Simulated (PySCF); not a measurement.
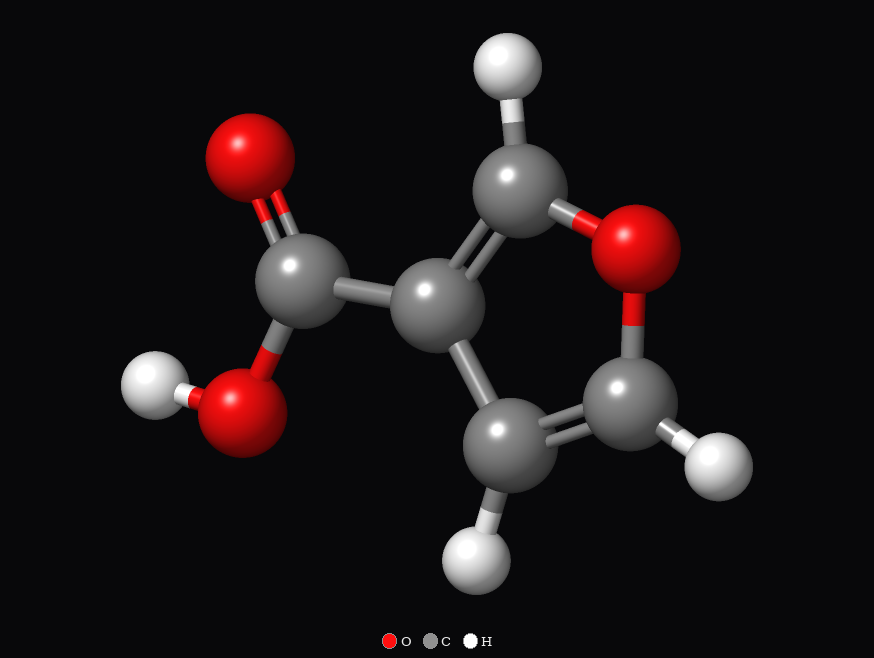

Simulated data, not a measurement (program: PySCF).

The picture shows a molecular structure as a ball-and-stick model. Multiple sticks mark multiple bonds (one Kekulé form).

Question: Count the atoms of each element.

Answer: C5H4O3, 12 atoms: 5 carbon, 4 hydrogen and 3 oxygen.

Question: Name functional groups in it.

Answer: Among them: carboxylic acid.

Question: How many bonds of each kind are drawn?

Answer: 4 C–O, 4 C–C, 3 C–H, 1 O–H.

Question: Write the SMILES.

Answer: O=C(O)c1ccoc1

Run time: the PBE0-D3(BJ)/def2-SVP geometry optimisation behind this (12 atoms in its input) took 81 s on one thread (processor not recorded).
